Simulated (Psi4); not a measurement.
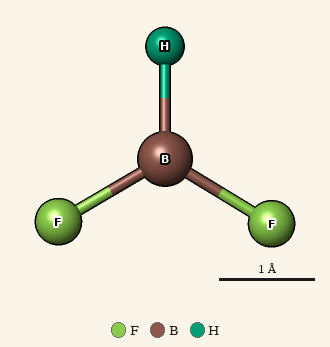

Fig. 1: The structure (ball-and-stick view, seen on its broad side). Bond lengths as drawn: B–F 1.31 Å and B–H 1.19 Å.

**Single-point calculation, with input and output: BHF$_{2}$**

The run: single-point calculation of BHF$_{2}$, SMILES FBF. Method and program: HF/d-aug-cc-pVTZ, RHF (Psi4 1.11).

The geometry comes from this level: PBE0-D4/def2-TZVP.

### Input file (input.in)
```
memory 1600 mb

molecule molecule1 {
  F      1.154300     0.456900    -0.361900
  B     -0.001900    -0.031000     0.025200
  F     -1.095400     0.528700    -0.438900
  H     -0.057000    -0.954600     0.775600
  symmetry c1
}

set globals {
  basis    d-aug-cc-pVTZ
  puream   true
  scf_type df
}

e_tot, wfn = energy('hf', return_wfn=True)
```

Machine: 1 thread of Intel Xeon (Granite Rapids), 12 GiB of memory available, shared host.

Run as:
```bash
psi4 -n 1 input.in input.out
```

### Output
```
Psi4 1.11 release

   => Loading Basis Set <=

    Name: D-AUG-CC-PVTZ
    Role: ORBITAL
    Keyword: BASIS

         ---------------------------------------------------------
                                   SCF
                              RHF Reference
                        1 Threads,   1525 MiB Core
         ---------------------------------------------------------

  ==> Geometry <==

    Molecular point group: c1
    Full point group: C1

    Geometry (in Angstrom), charge = 0, multiplicity = 1:

       Center              X                  Y                   Z               Mass
    ------------   -----------------  -----------------  -----------------  -----------------
         F            1.133492954853     0.108567733864    -0.078882533438    18.998403162730
         B           -0.022707045147    -0.379332266136     0.308217466562    11.009305360000
         F           -1.116207045147     0.180367733864    -0.155882533438    18.998403162730
         H           -0.077807045147    -1.302932266136     1.058617466562     1.007825032230

  Running in c1 symmetry.

  Rotational constants: A =      2.47849  B =      0.34987  C =      0.30659 [cm^-1]
  Rotational constants: A =  74303.28521  B =  10488.92031  C =   9191.42547 [MHz]
  Nuclear repulsion =   61.888554759542060

  Charge       = 0
  Multiplicity = 1
  Electrons    = 24
  Nalpha       = 12
  Nbeta        = 12

  ==> Algorithm <==

  SCF Algorithm Type is DF.
  DIIS enabled.
  MOM disabled.
  Fractional occupation disabled.
  Guess Type is SAD.
  Energy threshold   = 1.00e-06
  Density threshold  = 1.00e-06
  Integral threshold = 1.00e-12

  ==> Primary Basis <==

  Basis Set: D-AUG-CC-PVTZ
    Blend: D-AUG-CC-PVTZ
    Number of shells: 66
    Number of basis functions: 218
    Number of Cartesian functions: 260
    Spherical Harmonics?: true
    Max angular momentum: 3

   => Loading Basis Set <=

    Name: (D-AUG-CC-PVTZ AUX)
    Role: JKFIT
    Keyword: DF_BASIS_SCF

  ==> Integral Setup <==

  DFHelper Memory: AOs need 0.098 GiB; user supplied 1.118 GiB.
  SCF_SUBTYPE=INCORE selected. In-core MEM_DF algorithm will be used.
  Using in-core AOs.

  ==> MemDFJK: Density-Fitted J/K Matrices <==

    J tasked:                   Yes
    K tasked:                   Yes
    wK tasked:                   No
    Memory [MiB]:              1144
    Algorithm:                 Core
    Schwarz Cutoff:           1E-12
    Mask sparsity (%):       0.0000
    Fitting Condition:        1E-10

   => Auxiliary Basis Set <=

  Basis Set: (D-AUG-CC-PVTZ AUX)
    Blend: DEF2-UNIVERSAL-JKFIT
    Number of shells: 81
    Number of basis functions: 247
    Number of Cartesian functions: 295
    Spherical Harmonics?: true
    Max angular momentum: 4

  Minimum eigenvalue in the overlap matrix is 1.5158444682E-05.
  Reciprocal condition number of the overlap matrix is 1.5795808991E-06.
    Using symmetric orthogonalization.

  ==> Pre-Iterations <==

  SCF Guess: Superposition of Atomic Densities via on-the-fly atomic UHF (no occupation information).

   -------------------------
    Irrep   Nso     Nmo
   -------------------------
     A        218     218
   -------------------------
    Total     218     218
   -------------------------

  ==> Iterations <==

                           Total Energy        Delta E     RMS |[F,P]|

   @DF-RHF iter SAD:  -223.39013441345065   -2.23390e+02   0.00000e+00
   @DF-RHF iter   1:  -224.31060888895536   -9.20474e-01   1.78478e-03 DIIS/ADIIS
   @DF-RHF iter   2:  -224.34100020558247   -3.03913e-02   1.16170e-03 DIIS/ADIIS
   @DF-RHF iter   3:  -224.35668524546804   -1.56850e-02   7.10900e-05 DIIS
   @DF-RHF iter   4:  -224.35689672850063   -2.11483e-04   1.40580e-05 DIIS
   @DF-RHF iter   5:  -224.35690509725617   -8.36876e-06   3.33822e-06 DIIS
   @DF-RHF iter   6:  -224.35690558654781   -4.89292e-07   7.92813e-07 DIIS
  Energy and wave function converged.

  ==> Post-Iterations <==

    Orbital Energies [Eh]
    ---------------------

    Doubly Occupied:

       1A    -26.323367     2A    -26.323328     3A     -7.719925
       4A     -1.655003     5A     -1.623392     6A     -0.831267
       7A     -0.769180     8A     -0.749946     9A     -0.720120
      10A     -0.666461    11A     -0.660030    12A     -0.559878

    Virtual:

      13A      0.006489    14A      0.012136    15A      0.012527
      16A      0.012637    17A      0.029788    18A      0.043007
      19A      0.044200    20A      0.044524    21A      0.049189
      22A      0.050648    23A      0.054872    24A      0.055818
      25A      0.058884    26A      0.080912    27A      0.082328
      28A      0.085196    29A      0.086910    30A      0.087350
      31A      0.087612    32A      0.092520    33A      0.099753
      34A      0.112602    35A      0.117331    36A      0.131192
      37A      0.133423    38A      0.154608    39A      0.162510
      40A      0.203300    41A      0.208149    42A      0.215073
      43A      0.217054    44A      0.223712    45A      0.231384
      46A      0.234820    47A      0.235403    48A      0.246306
      49A      0.248134    50A      0.248484    51A      0.260903
      52A      0.282389    53A      0.284213    54A      0.286518
      55A      0.290120    56A      0.296932    57A      0.297355
      58A      0.302814    59A      0.314543    60A      0.345761
      61A      0.383483    62A      0.401495    63A      0.403901
      64A      0.429360    65A      0.444646    66A      0.457680
      67A      0.461867    68A      0.479774    69A      0.491622
      70A      0.500410    71A      0.526822    72A      0.529960
      73A      0.530511    74A      0.543603    75A      0.553155
      76A      0.554253    77A      0.570808    78A      0.581312
      79A      0.609000    80A      0.622996    81A      0.640746
      82A      0.711128    83A      0.755964    84A      0.784143
      85A      0.797751    86A      0.811631    87A      0.815570
      88A      0.834253    89A      0.877166    90A      0.915601
      91A      0.921332    92A      0.941545    93A      0.975762
      94A      0.997802    95A      1.059294    96A      1.085905
      97A      1.115481    98A      1.135334    99A      1.148953
     100A      1.151772   101A      1.171879   102A      1.172062
     103A      1.224983   104A      1.245464   105A      1.262948
     106A      1.264879   107A      1.278948   108A      1.300207
     109A      1.320992   110A      1.342105   111A      1.355323
     112A      1.368324   113A      1.380364   114A      1.382970
     115A      1.389462   116A      1.449840   117A      1.451504
     118A      1.509871   119A      1.561010   120A      1.567983
     121A      1.592516   122A      1.604162   123A      1.610806
     124A      1.666894   125A      1.684291   126A      1.723228
     127A      1.738676   128A      1.777081   129A      1.833429
     130A      1.837605   131A      1.898638   132A      1.995114
     133A      2.004762   134A      2.078070   135A      2.103375
     136A      2.286895   137A      2.429887   138A      2.444188
     139A      2.452222   140A      2.532129   141A      2.564953
     142A      2.568558   143A      2.655705   144A      2.793824
     145A      2.823068   146A      2.832793   147A      2.850771
     148A      2.872882   149A      2.997867   150A      2.999348
     151A      3.173257   152A      3.187923   153A      3.234229
     154A      3.239389   155A      3.334194   156A      3.344563
     157A      3.404915   158A      3.411194   159A      3.416992
     160A      3.530011   161A      3.552097   162A      3.566839
     163A      3.572334   164A      3.591530   165A      3.637597
     166A      3.750630   167A      3.838757   168A      3.875278
     169A      3.933800   170A      3.999773   171A      4.072415
     172A      4.127030   173A      4.241258   174A      4.319167
     175A      4.326129   176A      4.362205   177A      4.495976
     178A      4.585683   179A      4.681749   180A      4.734855
     181A      4.818451   182A      5.076774   183A      5.354249
     184A      5.382541   185A      5.455424   186A      5.797684
     187A      5.865719   188A      6.047164   189A      6.510762
     190A      6.827042   191A      6.829665   192A      9.248026
     193A      9.248237   194A      9.248547   195A      9.255429
     196A      9.296172   197A      9.354838   198A      9.358015
     199A      9.376741   200A      9.393662   201A      9.393681
     202A      9.399449   203A      9.401867   204A      9.479298
     205A      9.519999   206A      9.591265   207A      9.635202
     208A      9.640262   209A      9.657682   210A      9.707127
     211A      9.761208   212A      9.835761   213A      9.904724
     214A      9.923021   215A     10.181172   216A     13.715022
     217A     16.947240   218A     17.380809

    Final Occupation by Irrep:
              A
    DOCC [    12 ]
    NA   [    12 ]
    NB   [    12 ]

  @DF-RHF Final Energy:  -224.35690558654781

   => Energetics <=

    Nuclear Repulsion Energy =             61.8885547595420604
    One-Electron Energy =                -435.2868297443537244
    Two-Electron Energy =                 149.0413693982638677
    Total Energy =                       -224.3569055865478106

Computation Completed

Properties will be evaluated at   0.000000,   0.000000,   0.000000 [a0]

Properties computed using the SCF density matrix

 Multipole Moments:

 ------------------------------------------------------------------------------------
     Multipole            Electronic (a.u.)      Nuclear  (a.u.)        Total (a.u.)
 ------------------------------------------------------------------------------------

 L = 1.  Multiply by 2.5417464519 to convert [e a0] to [Debye]
 Dipole X            :          0.0466683           -0.0675938           -0.0209255
 Dipole Y            :          0.7859720           -1.1322755           -0.3463035
 Dipole Z            :         -0.6385596            0.9199550            0.2813953
 Magnitude           :                                                    0.4467072

 ------------------------------------------------------------------------------------

	total time  =          1 seconds =       0.02 minutes

    Psi4 run time: 0:00:00.88
```

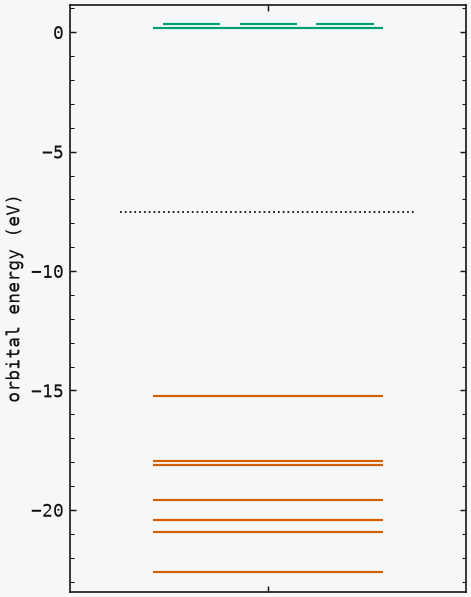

Fig. 2: Orbital energies near the frontier; the dotted line parts filled from empty levels, and levels within 0.02 eV of each other stand side by side. Highest filled −15.24 eV, lowest empty 0.18 eV, 15.42 eV apart.

### Summary

```csv
quantity,value
outcome,converged
total energy,−224.356906 hartree
basis functions,218
HOMO,−15.24 eV
LUMO,0.18 eV
dipole moment,1.14 D
wall time,1.6 s
peak memory,0.3 GiB
```
